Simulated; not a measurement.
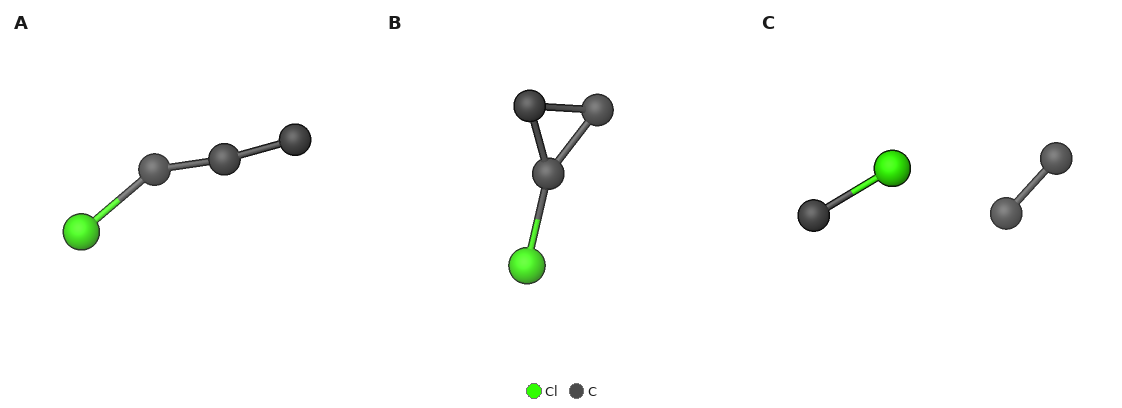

3 stationary structures of one formula. The species is neutral and a spin doublet. Geometries: PBE-D4/def2-SVP. Electronic energies: PBE-D4/def2-SVP, without zero-point energy. No frequency run is at hand to confirm each as a minimum.

### Which structure is the most stable?

B is lowest (C2v); A lies 32.2 kJ/mol above it, C lies 570.1 kJ/mol above it (Cs).

Run times: 3 timed runs behind this (inputs of 4 atoms) took 11 to 44 s of wall time each, on 2 threads of Intel Xeon Platinum 8175M. The hosts were shared with other jobs. The program was a development build.
